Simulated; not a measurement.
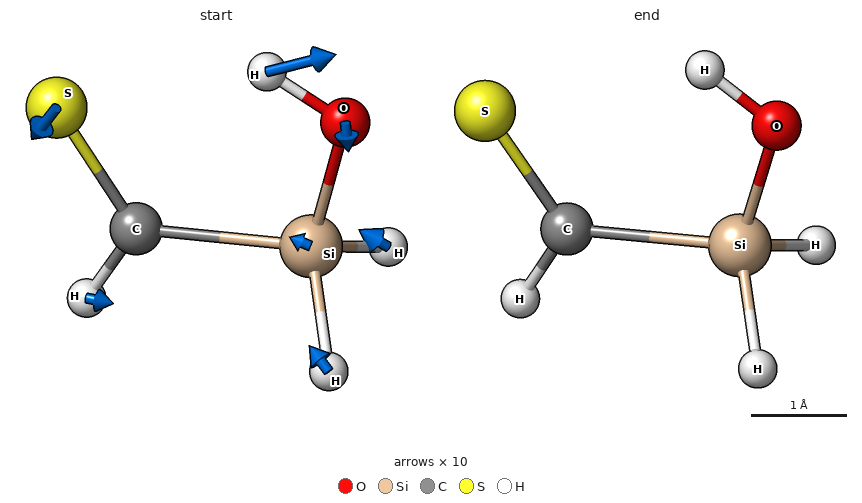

The structure of CH4OSSi before (left) and after (right) a relaxation, at one scale. The blue arrows give the displacements, 10 times their true length.

The picture is a ball-and-stick view, seen at a tilt.

The start comes from PBE-D4/def2-SVP.

Theory: RKS PBE0-D4/def2-TZVP. Set-up: force threshold 0.005 eV/Å; at most 150 steps.

What changed between the two?

Answer. An H atom moves most after the best rigid fit: 0.083 Å. Largest moves by element: H 0.083 Å, S 0.058 Å, O 0.035 Å, Si 0.026 Å, C 0.004 Å. Near-neighbour distances that change, for instance: O–Si 1.669 → 1.634 Å, C–S 1.639 → 1.614 Å, C–Si 1.907 → 1.886 Å, H–O 0.989 → 0.968 Å. Among the angles between lasting bonds that change: Si–O–H 107.8° → 112.2°. After 6 geometry steps the energy has fallen by 5.93 kJ/mol. The largest force component goes from 0.82 to 0.0031 eV/Å.

Time and hardware: the PBE0-D4/def2-TZVP relaxation behind this (8 atoms in its input) took 33 s of wall time on 2 threads of Arm Neoverse V1. The host was shared with other jobs. The program was a development build.
